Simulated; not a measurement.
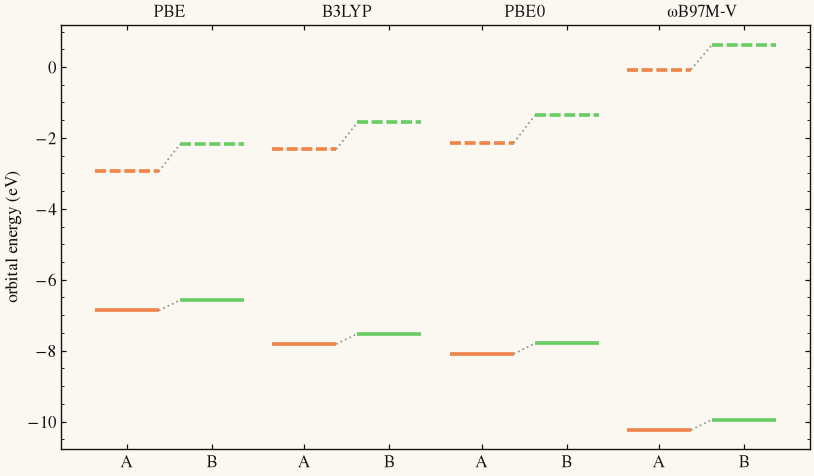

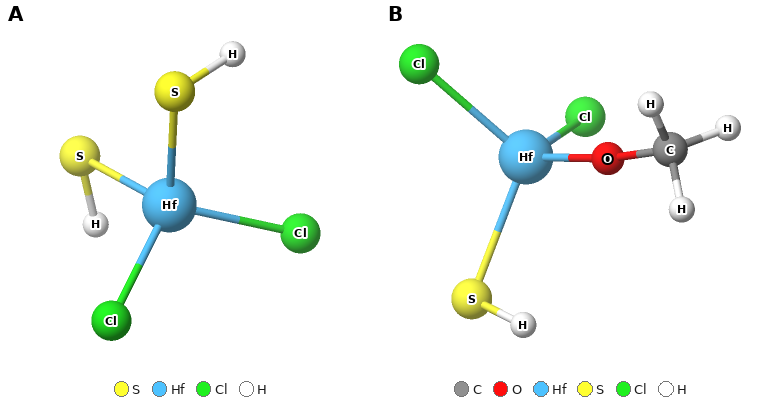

One change: A, HfH₂S₂Cl₂ (SMILES [SH][Hf]([SH])([Cl])[Cl]), becomes B, CH₄Cl₂HfOS (SMILES C[O][Hf]([SH])([Cl])[Cl]). SH on Hf is replaced by CH₃O (bound through O). HOMO (solid) and LUMO (dashed) computed in def2-TZVPP at PBE0-D4/def2-TZVP geometries, both minima by their frequencies, gas phase. Empty levels above zero depend strongly on the basis.

What does the change do to HOMO and LUMO?

Answer. PBE: the HOMO rises by 0.29 eV, the LUMO rises by 0.77 eV, and the separation goes from 3.92 to 4.40 eV. B3LYP: the HOMO rises by 0.29 eV, the LUMO rises by 0.76 eV, and the separation goes from 5.50 to 5.96 eV. PBE0: the HOMO rises by 0.29 eV, the LUMO rises by 0.78 eV, and the separation goes from 5.95 to 6.43 eV. ωB97M-V: the HOMO rises by 0.29 eV, the LUMO rises by 0.70 eV, and the separation goes from 10.17 to 10.58 eV.

Do the functionals agree on the effect?

Answer. They agree on the direction for both levels; the HOMO shift lies between 0.29 and 0.29 eV and the LUMO shift between 0.70 and 0.78 eV, while the separations themselves differ by up to 6.2 eV between functionals.

Caveats: core potentials past krypton; spin-orbit coupling is left out, and with Hf it can shift these values; one conformer of each flexible molecule.
